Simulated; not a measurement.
# (NaCl)2(LiBr)1 [001] superlattice, started as rocksalt type: phonon inputs changed

Aim: a phonon run on (NaCl)2(LiBr)1 [001] superlattice, started as rocksalt type at the usual settings, then tests of other inputs against it.

Method: DFT PBEsol, scalar-relativistic, plane waves, PAW.

The structure was built from a prototype and need not be the compound's stable phase.

## 1. The structure

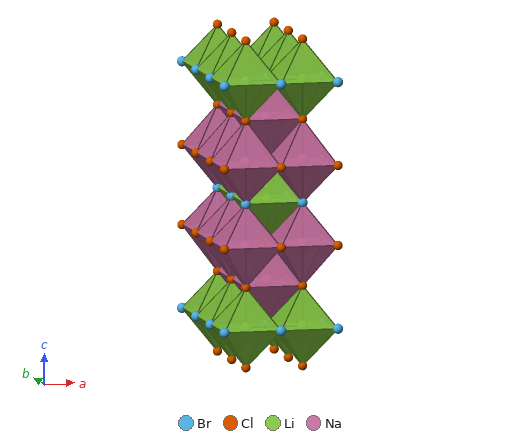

Start, viewed slightly off an axis; bromine blue, chlorine orange, lithium green, sodium pink. 1×2×1 cells are drawn. This picture shows the conventional cell, with its axes. Some periodic images of atoms are drawn too.

As a file:

```cif
data_structure
_symmetry_space_group_name_H-M 'P 1'
_symmetry_Int_Tables_number 1
_cell_length_a 3.9149
_cell_length_b 3.9149
_cell_length_c 8.8002
_cell_angle_alpha 102.852
_cell_angle_beta 77.148
_cell_angle_gamma 90.000
_cell_volume 128.03
loop_
_atom_site_label
_atom_site_type_symbol
_atom_site_fract_x
_atom_site_fract_y
_atom_site_fract_z
_atom_site_occupancy
Br1 Br 0.16667 0.83333 0.66667 1
Cl2 Cl 0.50451 0.49549 0.99098 1
Cl3 Cl 0.82882 0.17118 0.34236 1
Li4 Li 0.66667 0.33333 0.66667 1
Na5 Na 0.99621 0.00379 0.00757 1
Na6 Na 0.33712 0.66288 0.32576 1
```

## 2. Zone-centre response

The cell comes from relaxations at this level that are not shown. The zone centre is the only wavevector solved here; it holds the modes that light can see, as far as symmetry allows. The response to a homogeneous field gives the Born charges and the dielectric tensor, and its change with displacement the Raman tensors.

Input file input.yaml:

```yaml
crystal:
  lattice:
    - [2.7682598168, 2.7682598168, 0.0]
    - [-2.7682598168, 2.7682598168, 0.0]
    - [2.7682598168, 0.0, 8.353465944]
  atoms:
    - { symbol: Br, position: [0.1666666667, 0.8333333333, 0.6666666667] }
    - { symbol: Cl, position: [0.5045115803, 0.4954884197, -0.0090231606] }
    - { symbol: Cl, position: [0.8288217531, 0.1711782469, 0.3423564939] }
    - { symbol: Li, position: [0.6666666667, 0.3333333333, 0.6666666667] }
    - { symbol: Na, position: [-0.0037874476, 0.0037874476, 0.0075748951] }
    - { symbol: Na, position: [0.3371207809, 0.6628792191, 0.3257584382] }
kpoints:
  mp_grid: { grid: [8, 8, 8] }
hamiltonian:
  xc: pbesol
scf:
  occupations: { method: fixed }
output:
  eigenvalues: true
phonons:
  method: dfpt
  dielectric: true
  rigid_motions: translations
  raman: true
```

On the command line:

```
dft run input.yaml --threads 4 --pin off --max-ram 14336MiB --backend cpu --events-out ev --progress --plain --runs-dir out
```

Numbers of over 12 decimals in the logs are rounded to 6 here.

The log of the run:

```text
Warning: crystal.symmetry: narrowed to the stabiliser of the run's FFT grids — unitary ops 16 → 4. A phonons.method: dfpt run fills in the rows of the dynamical matrix that it does not solve by its symmetry operations, which is exact only for operations that map its FFT grids onto themselves: filled in by any other, the frequencies could depend on the order in which like atoms are typed, or, by more than the grids' own error, on where the crystal sits among the grids' points. Excluded: 12 operations. The run can therefore solve more perturbations, solve them on more k-points, or both, and cost more. [rest of the remark cut]
Engine: dft, aarch64-unknown-linux-gnu
Pseudopotentials: kind: paw
Pseudopotential: Br, paw, valence charge 7, recommended cutoff 420 eV (normal), Br.paw
Pseudopotential: Cl, paw, valence charge 7, recommended cutoff 420 eV (normal), Cl.paw
Pseudopotential: Li, paw, valence charge 3, recommended cutoff 420 eV (normal), Li.paw
Pseudopotential: Na, paw, valence charge 9, recommended cutoff 420 eV (normal), Na.paw
Functional definition: PBEsol
  exchange = pbesol_x
  correlation = pbesol_c
Crystal: 6 atoms, lattice volume = 128.030 Å³
Basis set: ecut = 420 eV, 2543 PW (Γ), exchange–correlation on 54×54×120 points (8 copies of the dense FFT grid, shifted against one another)
Bands: 27, of which v1, the nominal top of the filled ones, is band 21 counted from 1 (20 counted from 0)
Symmetry: 16 space group operations
k-points: 260 of 512 (irreducible under 1 space group operation, time reversal used)
Non-local potential: Br, projectors of the file, l = 0: 2, l = 1: 2, l = 2: 2
Non-local potential: Cl, projectors of the file, l = 0: 2, l = 1: 2, l = 2: 2
Non-local potential: Li, projectors of the file, l = 0: 3, l = 1: 2, l = 2: 1
Non-local potential: Na, projectors of the file, l = 0: 3, l = 1: 2, l = 2: 1
PAW form: soft (Blöchl's): semilocal exchange-correlation on the pseudo side does not see the compensation charge
PAW frozen core: Br, regenerated for the run's functional, and the local potential with it (the file was generated under x = pbe(κ = 0.804, μ = 0.219515), c = pbe(β = 0.066725))
PAW frozen core: Cl, regenerated for the run's functional, and the local potential with it (the file was generated under x = pbe(κ = 0.804, μ = 0.219515), c = pbe(β = 0.066725))
PAW frozen core: Na, regenerated for the run's functional, and the local potential with it (the file was generated under x = pbe(κ = 0.804, μ = 0.219515), c = pbe(β = 0.066725))
PAW one-centre angular grid: Br, 110 points (default); XC on 64 Gauss nodes
PAW one-centre angular grid: Cl, 110 points (default); XC on 64 Gauss nodes
PAW one-centre angular grid: Li, 110 points (default); XC on 64 Gauss nodes
PAW one-centre angular grid: Na, 110 points (default); XC on 64 Gauss nodes
Initial density: superposition of atomic densities (neutral atoms: chi_scale 0, normalization atom), corrected by the library's trained network
Initial wavefunctions: pseudopotential atomic-orbital guess
Functional: x = pbesol(κ = 0.804, μ = 0.123457), c = pbesol(β = 0.046)
SCF iter   1: F=—  HF=-8023.092450 eV  |F-HF|=—  |Δ(HF+E_count)|=         —  Δρ=3.57e-3  dr2=2.33e-2  ethr=1.77e-3  ⟨swp⟩=5.4  Hψ=26279  notcnv=0  defer=987
preconditioner: auto → Resta (q_TF=auto, 2.266 Å⁻¹)  ε∞=2.8  [insulator: Δε(μ)=4.757 eV  Ē_g=12.004 eV  n_scr=22 (ndim 8)  ℏωp=16.1 eV  f_vac=0.003  ε∞_Penn≈2.8]
SCF iter   2: F=—  HF=-8023.084716 eV  |F-HF|=—  |Δ(HF+E_count)|=   7.73e-3  Δρ=1.24e-3  dr2=2.91e-3  ethr=5.55e-5  ⟨swp⟩=2.3  Hψ=12413  notcnv=0  defer=1040
SCF iter   3: F=—  HF=-8023.084124 eV  |F-HF|=—  |Δ(HF+E_count)|=   5.92e-4  Δρ=3.93e-4  dr2=2.08e-4  ethr=6.93e-6  ⟨swp⟩=2.0  Hψ=9554  notcnv=0  defer=1040
SCF iter   4: F=—  HF=-8023.084178 eV  |F-HF|=—  |Δ(HF+E_count)|=   5.39e-5  Δρ=6.42e-5  dr2=5.76e-6  ethr=4.95e-7  ⟨swp⟩=2.0  Hψ=9042  notcnv=0  defer=1040
SCF iter   5: F=—  HF=-8023.084183 eV  |F-HF|=—  |Δ(HF+E_count)|=   5.15e-6  Δρ=1.54e-5  dr2=2.09e-7  ethr=1.37e-8  ⟨swp⟩=2.0  Hψ=9279  notcnv=0  defer=588
SCF iter   6: F=—  HF=-8023.084183 eV  |F-HF|=—  |Δ(HF+E_count)|=   1.21e-7  Δρ=2.72e-6  dr2=6.68e-9  ethr=4.97e-10  ⟨swp⟩=2.2  Hψ=10097  notcnv=0  defer=401
SCF iter   7: F=—  HF=-8023.084183 eV  |F-HF|=—  |Δ(HF+E_count)|=   6.69e-9  Δρ=7.65e-7  dr2=5.95e-10  ethr=1.59e-11  ⟨swp⟩=2.0  Hψ=12018  notcnv=0  defer=401
SCF iter   8: F=-8023.084183 eV  HF=-8023.084183 eV  |F-HF|=2.55e-11  |Δ(HF+E_count)|=  4.91e-10  Δρ=2.10e-7  dr2=4.33e-11  ethr=1.00e-12  ⟨swp⟩=14.0  Hψ=48053  notcnv=0
SCF 1 converged in 8 iterations: F = -8023.084183 eV  dr2 = 4.33e-11
  greatest PAW one-centre occupation: 0.999 electrons in one spin orbital (limit 2), on the Na atom at site 5 (counted from 0), in its partial waves of l = 0
NSCF: frozen V_eff on 3 k-points
DFPT response loops at Γ: preconditioner auto → Resta (q_TF=auto, 2.266 Å⁻¹)  ε∞=3.6 (no band partly filled); β = 1.00, the filter's whole step (`scf.mixing.beta` (0.50) is not read by the response loops at its default; to damp them type it under 1.00, their step now; it binds the ground state too); Broyden in place of MSR1
── the response to a field inside a basis, on 8×8×8 k-points: an SCF that follows is theirs, and a resumed run solves both again ──
Bands: 22, of which v1, the nominal top of the filled ones, is band 21 counted from 1 (20 counted from 0)
k-points: 144 of 512 (irreducible under 4 space group operations)
Initial density: handed on by an earlier stage of this run
Initial wavefunctions: pseudopotential atomic-orbital guess (no wavefunctions were taken with the density)
Eigensolver: Dense (144 Hₖ)
SCF iter   1: F=—  HF=-8023.072613 eV  |F-HF|=—  |Δ(HF+E_count)|=         —  Δρ=1.02e-4  dr2=2.53e-6  ethr=1.00e-1
preconditioner: auto → Resta (q_TF=auto, 2.266 Å⁻¹)  ε∞=3.3  [insulator: Δε(μ)=4.973 eV  Ē_g=10.670 eV  n_scr=22 (ndim 8)  ℏωp=16.1 eV  f_vac=0.002  ε∞_Penn≈3.3]
SCF iter   2: F=—  HF=-8023.072617 eV  |F-HF|=—  |Δ(HF+E_count)|=   3.75e-6  Δρ=5.37e-5  dr2=7.50e-7  ethr=6.03e-9
SCF iter   3: F=—  HF=-8023.072618 eV  |F-HF|=—  |Δ(HF+E_count)|=   1.52e-6  Δρ=2.65e-6  dr2=6.98e-9  ethr=1.78e-9
SCF iter   4: F=—  HF=-8023.072618 eV  |F-HF|=—  |Δ(HF+E_count)|=   5.02e-9  Δρ=8.77e-7  dr2=8.25e-10  ethr=1.66e-11
SCF iter   5: F=-8023.072618 eV  HF=-8023.072618 eV  |F-HF|=2.00e-11  |Δ(HF+E_count)|=   1.12e-9  Δρ=1.10e-7  dr2=1.24e-11  ethr=1.96e-12
SCF 1 converged in 5 iterations: F = -8023.072618 eV  dr2 = 1.24e-11
[...]
Internal energy: -8023.084183 eV  (E = F + TS)
E sigma→0 (E₀):  -8023.084183 eV
Fermi energy:    1.793154 eV
--- Per-component energies (eV) ---
  E_band       = -560.678897
  E_kinetic    = 720.970270
  E_local      = -3525.984856  (includes V_loc(G=0)·N_el)
  E_nonlocal   = 327.201880
  E_hartree    = 1237.730376
  E_xc         = -562.941491
  E_vxc        = -462.353805  (∫ρ·V_xc dr)
  E_paw        = -4013.010919  (= ΣΔE_a)
  E_vpaw       = -95.973273  (= ΣTr[D̂ρ^β])
  E_aug_tail   = 0.000176  (compensation charges beyond the density's cutoff)
  E_ewald      = -2207.408142
  E_core_change = 0.358522  (= ΣΔE_core)
  E_smearing   = -0.000000  (= −TS)
  E_closure    = 0.000000  (closes the sum)
  Σ components = -8023.084183   (vs F -8023.084183, Δ=0.00e0)
--- Band table (eV; the first three rows and the last of 260) ---
  k-point 0: bands = [... 17 lower, 0.9001, 1.5872, 1.6780, 1.6780, 6.4828, 8.8031, 9.1650, 9.5538, ... 2 higher]
  k-point 1: bands = [... 17 lower, 0.9444, 1.5269, 1.6690, 1.6690, 6.5733, 8.7435, 9.0648, 9.3616, ... 2 higher]
  k-point 2: bands = [... 17 lower, 1.0110, 1.3633, 1.6459, 1.6459, 6.8285, 8.5713, 8.8056, 9.2092, ... 2 higher]
  k-point 259: bands = [... 17 lower, 0.4871, 0.4952, 0.7300, 1.0849, 8.5474, 9.0477, 9.3942, 9.6770, ... 2 higher]
--- Phonons (Γ-DFPT): 12 representative perturbations + reference, on 260 of 512 k-points (Σ response iterations 40) ---
  ASR residual: 8.849e-4 → 0.000e0 eV/Å²; symmetrization residual: 1.724e-6 eV/Å²
  The last average, over the group as it would stand without the narrowing to the FFT grids, took up to 1.633e-6 eV/Å² of the zone centre's force constants
  ASR residual per site (eV/Å²): 3.33e-4 6.87e-5 6.87e-5 2.06e-4 8.85e-4 8.85e-4
  Γ frequencies (cm⁻¹): 0.00 0.00 0.00 62.47 62.47 73.74 73.74 79.63 148.70 152.34 152.34 155.81 183.58 183.58 185.23 187.31 187.31 192.93
  ε∞ (high-frequency dielectric tensor):
        2.866147     0.000000     0.000000
        0.000000     2.866147     0.000000
        0.000000     0.000000     2.827932
  ε⁰ (static dielectric tensor: ions relaxed, cell fixed):
        9.686912    -0.000000     0.000000
       -0.000000     9.686912     0.000000
        0.000000     0.000000    20.018017
  ε⁰ − ε∞ (ionic part):
        6.820765    -0.000000     0.000000
       -0.000000     6.820765     0.000000
        0.000000     0.000000    17.190085
  softest optical mode at Γ: 62.47 cm⁻¹; the repairs (sum rule, projections) moved no ω² at Γ by more than (3.58 cm⁻¹)²
  Born effective charges Z* (e; rows j = field, columns β = displacement):
    site 0:
        -1.21984   -0.00000    0.00000
        -0.00000   -1.21984    0.00000
         0.00000    0.00000   -0.88978
    site 1:
        -1.09548    0.00000    0.00000
         0.00000   -1.09548    0.00000
         0.00000    0.00000   -1.23792
    site 2:
        -1.09548    0.00000    0.00000
         0.00000   -1.09548   -0.00000
         0.00000   -0.00000   -1.23792
    site 3:
         1.26323   -0.00000    0.00000
        -0.00000    1.26323    0.00000
         0.00000    0.00000    1.10421
    site 4:
         1.07379   -0.00000    0.00000
        -0.00000    1.07379   -0.00000
         0.00000   -0.00000    1.13071
    site 5:
         1.07379   -0.00000    0.00000
        -0.00000    1.07379    0.00000
         0.00000    0.00000    1.13071
  Z* charge neutrality: 7.671e-5 e pre-enforcement
  k-mesh period / interband length: 31.3 Å / 1.47 Å = 21.29 at k = (0.0000, -0.5000, 0.0000), direct gap 6.199 eV — 14 or more, which is no proof of convergence
  Raman tensors (in the event stream and the table raman_tensors.tsv): an entry may err by 5.3e-2 Å², one of the second-order susceptibility by 7.8e-20 pm/V (basis, points and sum rule); their sum over the sites missed zero by 5.551e-17 Å² ahead of its enforcement
  optical modes at Γ without the LO–TO term, one row a degenerate level:
      ω (cm⁻¹)  modes    IR ((D/Å)²/amu)  static Raman (Å⁴/amu)  depolarisation
         62.47      2             0.4840                 0.0000               —
         73.74      2             0.0000                 0.0418           0.750
         79.63      1             5.7959                 0.0000               —
        148.70      1             0.0000                 0.3890           0.006
        152.34      2            10.3506                 0.0000               —
        155.81      1             2.5078                 0.0000               —
        183.58      2             8.3866                 0.0000               —
        185.23      1             0.0000                 0.6632           0.005
        187.31      2             0.0000                 0.0431           0.750
        192.93      1             0.5389                 0.0000               —
  optical modes at Γ + LO–TO along q̂ = [1.0000, 0.0000, 0.0000]:
      ω (cm⁻¹)  modes    IR ((D/Å)²/amu)  static Raman (Å⁴/amu)  depolarisation
         62.47      1             0.2420                 0.0000               —
         65.68      1             0.0204                 0.0000               —
         73.74      2             0.0000                 0.0418           0.750
         79.63      1             5.7959                 0.0000               —
        148.70      1             0.0000                 0.3890           0.006
        152.34      1             5.1753                 0.0000               —
        155.81      1             2.5078                 0.0000               —
        168.90      1             0.0870                 0.0000               —
        183.58      1             4.1933                 0.0000               —
        185.23      1             0.0000                 0.6632           0.005
        187.31      2             0.0000                 0.0431           0.750
        192.93      1             0.5389                 0.0000               —
        289.53      1             9.5031                 0.0000               —
  optical modes at Γ + LO–TO along q̂ = [0.0000, 1.0000, 0.0000]:
      ω (cm⁻¹)  modes    IR ((D/Å)²/amu)  static Raman (Å⁴/amu)  depolarisation
         62.47      1             0.2420                 0.0000               —
         65.68      1             0.0204                 0.0000               —
         73.74      2             0.0000                 0.0418           0.750
         79.63      1             5.7959                 0.0000               —
        148.70      1             0.0000                 0.3890           0.006
        152.34      1             5.1753                 0.0000               —
        155.81      1             2.5078                 0.0000               —
        168.90      1             0.0870                 0.0000               —
        183.58      1             4.1933                 0.0000               —
        185.23      1             0.0000                 0.6632           0.005
        187.31      2             0.0000                 0.0431           0.750
        192.93      1             0.5389                 0.0000               —
        289.53      1             9.5031                 0.0000               —
  optical modes at Γ + LO–TO along q̂ = [0.0000, 0.0000, 1.0000]:
      ω (cm⁻¹)  modes    IR ((D/Å)²/amu)  static Raman (Å⁴/amu)  depolarisation
         62.47      2             0.4840                 0.0000               —
         73.74      2             0.0000                 0.0418           0.750
        130.49      1             0.2887                 0.0000               —
        148.70      1             0.0000                 0.3890           0.006
        152.34      2            10.3506                 0.0000               —
        183.58      2             8.3866                 0.0000               —
        185.23      1             0.0000                 0.6632           0.005
        187.31      2             0.0000                 0.0431           0.750
        187.52      1             0.1856                 0.0000               —
        260.27      1             8.3681                 0.0000               —
[key lines of the parts left out:]
SCF converged after 8 iterations
Free energy (F): -8023.084183 eV
```

Run time: 15 min. Hardware: 4 threads of Arm Neoverse V2, shared host; peak memory 3.7 GiB.

The column dr2 measures how far the density is from self-consistency, as an energy; F and HF (Harris–Foulkes) agree once it is small.

Numbers from this step:

* gap on the k-mesh: 4.690 eV
* volume per atom: 21.34 Å³
* sum-rule residual before enforcement: 8.85e-4 eV/Å²
* miss of the charge sum rule: 7.67e-5 e
* point group: 4/mmm
* highest optical mode at the zone centre (no LO-TO term): 192.9 cm⁻¹
* lowest optical zone-centre mode: 62.47 cm⁻¹
* mean high-frequency dielectric constant: 2.853
* largest Born charge (third of the trace): 1.210 e
* mean static dielectric constant: 13.13
* top of the zone-centre spectrum with the field: 289.5 cm⁻¹

Without the LO-TO term. Patterns of degenerate modes are one choice out of their space. Modes at Γ, with each element's share of the kinetic energy:

```tsv
mode	frequency (cm⁻¹)	symmetry	Br %	Cl %	Li %	Na %
1	0.0	acoustic	39	35	3	23
2	0.0	acoustic	39	35	3	23
3	0.0	acoustic	39	35	3	23
4	62.5	Eu	58	21	0	21
5	62.5	Eu	58	21	0	21
6	73.7	Eg	0	56	0	44
7	73.7	Eg	0	56	0	44
8	79.6	A2u	8	42	47	2
9	148.7	A1g	0	98	0	2
10	152.3	Eu	3	0	96	1
11	152.3	Eu	3	0	96	1
12	155.8	A2u	52	8	22	18
13	183.6	Eu	0	44	0	55
14	183.6	Eu	0	44	0	55
15	185.2	A1g	0	2	0	98
16	187.3	Eg	0	44	0	56
17	187.3	Eg	0	44	0	56
18	192.9	A2u	0	15	27	57
```

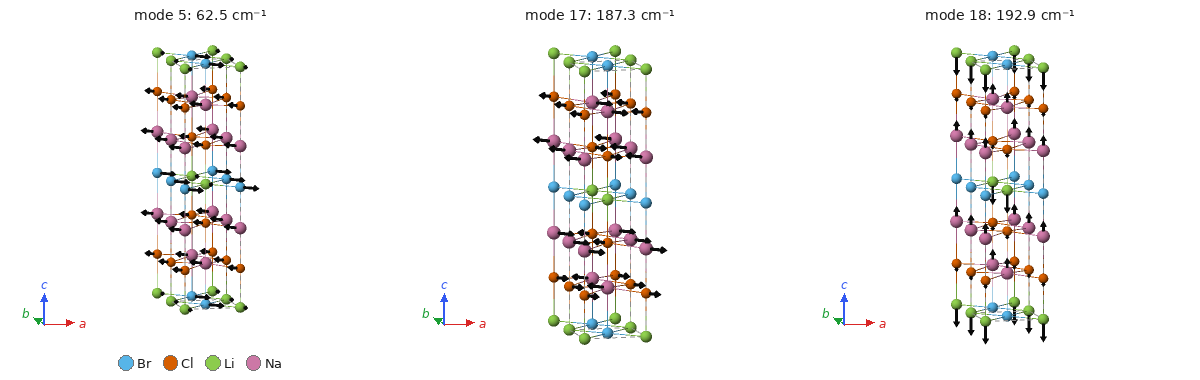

Displacement patterns of modes 5, 17 and 18 at Γ; arrows are exaggerated. 1×2×1 conventional cells are drawn. Some periodic images of atoms are drawn too.

Before it was imposed, the acoustic sum rule was missed by 8.8e-4 eV/Å² and the charge sum rule by 7.7e-5 e. Small misses are needed for a sound result but don't prove that mesh and cutoff are converged. The lowest optical mode is real, 62.5 cm⁻¹.

## 3. Test: Raman on, field off

The change under test: Raman on, field off. Against the base run the input also has a cap on SCF iterations.

input.yaml, as its differences from that of step 2:

```diff
@@ -18,2 +18,3 @@
   occupations: { method: fixed }
+  max_iter: 90
 output:
@@ -22,4 +23,3 @@
   method: dfpt
-  dielectric: true
-  rigid_motions: translations
+  dielectric: false
   raman: true
```

The log of the run:

```text
Error: invalid value for `phonons.raman`: set without dielectric: true under method: dfpt — Raman tensors are formed of the response to a field; remove raman, or set dielectric: true
```

It took 0.51 s on 4 threads; peak memory 0.031 GiB.

The program refused the input before any cycle.

The program's message: “Error: invalid value for `phonons.raman`: set without dielectric: true under method: dfpt — Raman tensors are formed of the response to a field; remove raman, or set dielectric: true”

The fault put into the input: Raman tensors without the field response.

[end of part 1 of 2]

[Logs are printed without paths, hosts, clocks, repeated set-up lines and the standing remarks that a program may print on its own settings, such as how far it seeks lower states.]

[Hosts, paths, dates, database ids (printed as entryN), source tags and the programs' standing remarks are cut or masked in the printed files.]
